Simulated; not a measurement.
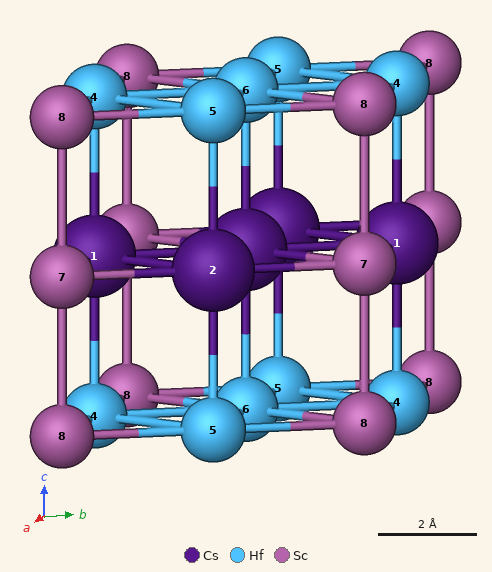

Crystalline Cs3Hf3Sc2 (a generated structure, set up in P6/mmm), before the relaxation. Style: ball-and-stick. Shown: the cell of the calculation, slightly off an axis.

Computed with DFT PBE, scalar-relativistic, plane waves, PAW.

Input
```yaml
crystal:
  lattice:
    - [6.5201877549, 0.0, 0.0]
    - [-3.2600938774, 5.6466482332, 0.0]
    - [0.0, 0.0, 6.5930577875]
  atoms:
    - { symbol: Cs, position: [0.5, 0.0, 0.5] }
    - { symbol: Cs, position: [0.0, 0.5, 0.5] }
    - { symbol: Cs, position: [0.5, 0.5, 0.5] }
    - { symbol: Hf, position: [0.5, 0.0, 0.0] }
    - { symbol: Hf, position: [0.0, 0.5, 0.0] }
    - { symbol: Hf, position: [0.5, 0.5, 0.0] }
    - { symbol: Sc, position: [0.0, 0.0, 0.5] }
    - { symbol: Sc, position: [0.0, 0.0, 0.0] }
basis:
  ecutwfc: 420
kpoints:
  mp_grid: { grid: [9, 9, 6] }
hamiltonian:
  xc: pbe
scf:
  occupations: { method: gaussian, width: 0.1 }
output:
  forces: true
  stress: true
  eigenvalues: true
relax:
  adjacent_minimum: "off"
  f_tol: 0.01
  max_steps: 80
  cell: { stress_tol: 0.05 }
```

Command:
```bash
dft run input.yaml --threads 1 --pin off --max-ram 2560MiB --backend cpu --events-out ev --progress --plain --runs-dir out
```

Question: Predict the outcome.

Answer: Over 1 accepted move (2 points after the start) the energy falls by 0.3 meV per atom. All forces vanish by symmetry, so only the cell relaxes. Pressure: 0.29 GPa at the start and −0.02 GPa at the end. At 1 point the geometry stayed and the basis and grid were re-selected for the new cell (energy shift of less than 0.05 meV per atom at most each time). The atoms keep their places relative to the cell (all moves are under 0.005 Å). Cell: a = b 6.520 → 6.537 Å (+0.3 %), c 6.593 → 6.623 Å (+0.5 %). Volume +1.0 %. Some distances before and after: Cs1–Hf4 3.297 → 3.311 Å, Sc7–Sc8 3.297 → 3.311 Å, Cs1–Cs2 3.260 → 3.268 Å, Cs1–Sc7 3.260 → 3.268 Å. The space group stays P6/mmm (No. 191).

Final geometry:

```
CELL_PARAMETERS angstrom
6.53684 0.00000 0.00000
-3.26842 5.66107 0.00000
0.00000 0.00000 6.62284
ATOMIC_POSITIONS crystal
Cs 0.50000 0.00000 0.50000
Cs 0.00000 0.50000 0.50000
Cs 0.50000 0.50000 0.50000
Hf 0.50000 0.00000 0.00000
Hf 0.00000 0.50000 0.00000
Hf 0.50000 0.50000 0.00000
Sc 0.00000 0.00000 0.50000
Sc 0.00000 0.00000 0.00000
```

The PBE cell relaxation behind this (8 atoms in its input) took 3 min of wall time on one thread of Arm Neoverse V2, with a peak memory of 0.93 GiB. The host was shared, so the time is rough. The program was a development build.
